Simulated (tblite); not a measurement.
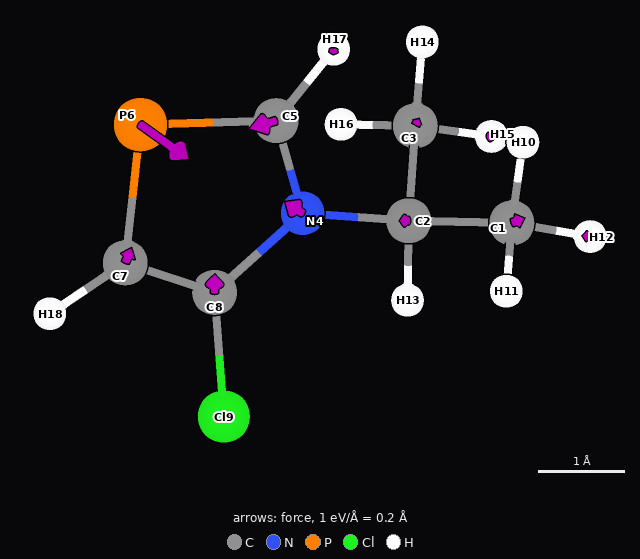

Starting geometry of C6H9ClNP with the computed forces as purple arrows. A ball-and-stick model, seen at a tilt.

Theory: tblite, GFN2-xTB geometry optimisation, gas phase. 

Q: What follows when this structure is relaxed?

A: It isn't relaxed: the largest force vector, on P6, is 4.67 eV/Å. The final displacements follow the starting forces only in part (cosine between the two patterns 0.59). The energy falls by 11.7 kcal/mol in 30 geometry steps. P6 moves most after the best rigid fit: 0.16 Å. Largest moves by element: P 0.16 Å, H 0.08 Å, Cl 0.06 Å, C 0.05 Å, N 0.02 Å. Some distances before and after: C5–P6 1.840 → 1.714 Å, P6–C7 1.842 → 1.758 Å, N4–C8 1.393 → 1.357 Å, N4–C5 1.384 → 1.357 Å. Bond angles that change, for instance: P6–C5–H17 120.9° → 126.2°, C5–P6–C7 83.1° → 88.2°, P6–C7–H18 120.0° → 125.0°. Cost: 0.54 s on 1 thread of Intel(R) Xeon(R) Platinum 8488C (shared host).
